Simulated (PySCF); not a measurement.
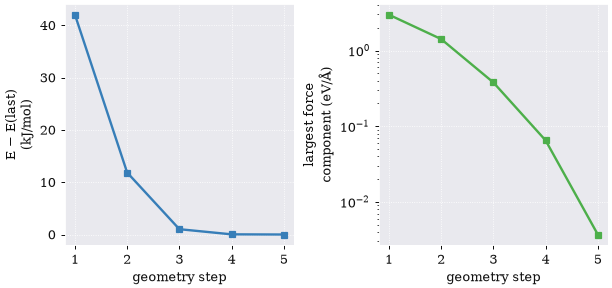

History of a geometry optimisation. The start has point group D∞h, which is kept. A held symmetry can leave a saddle point.

- system: CoH2 molecule, multiplicity 4
- method: UKS-based TPSS, Co def2-TZVP, H def2-TZVP; non-relativistic Hamiltonian; density fitting in PySCF

> How did the optimisation end?

The optimisation met its thresholds at geometry 5, counting the start as the first. The energy fell by about 42 kJ/mol from the first step to the last. The largest force component goes from about 3 eV/Å at the start to 4 × 10⁻³ eV/Å at the end.

Cost: the PySCF run behind this (3 atoms in its input) took 3.6 s (wall time) on 4 threads (processor not recorded).
